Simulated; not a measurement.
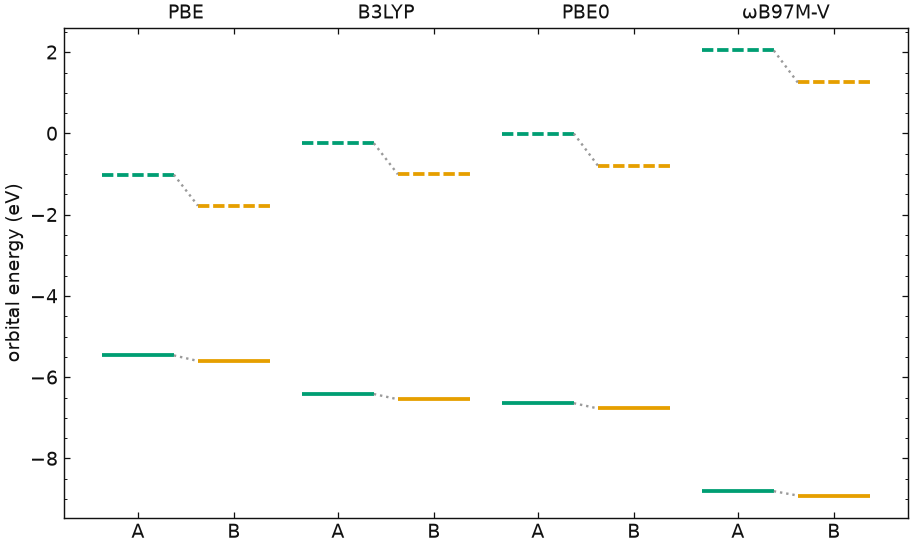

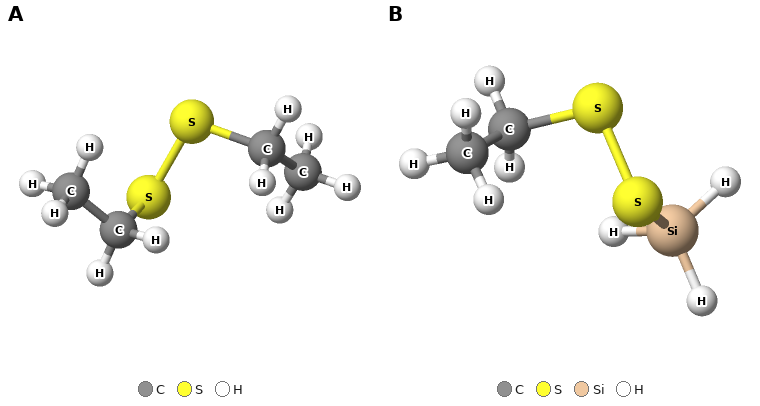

One change: A, C₄H₁₀S₂ (SMILES CCSSCC), becomes B, C₂H₈S₂Si (SMILES CCSS[SiH3]). C₂H₅ on S is replaced by SiH₃. HOMO (solid) and LUMO (dashed) computed in def2-TZVPP at PBE0-D4/def2-TZVP geometries, both minima by their frequencies, gas phase. Empty levels above zero depend strongly on the basis.

What does the change do to HOMO and LUMO?

Answer. PBE: the HOMO falls by 0.14 eV, the LUMO falls by 0.76 eV, and the separation goes from 4.45 to 3.82 eV. B3LYP: the HOMO falls by 0.13 eV, the LUMO falls by 0.77 eV, and the separation goes from 6.17 to 5.54 eV. PBE0: the HOMO falls by 0.13 eV, the LUMO falls by 0.79 eV, and the separation goes from 6.64 to 5.98 eV. ωB97M-V: the HOMO falls by 0.11 eV, the LUMO falls by 0.79 eV, and the separation goes from 10.85 to 10.17 eV.

Do the functionals agree on the effect?

Answer. They agree on the direction for both levels; the HOMO shift lies between −0.14 and −0.11 eV and the LUMO shift between −0.79 and −0.76 eV, while the separations themselves differ by up to 6.4 eV between functionals.

Caveats: one conformer of each flexible molecule.
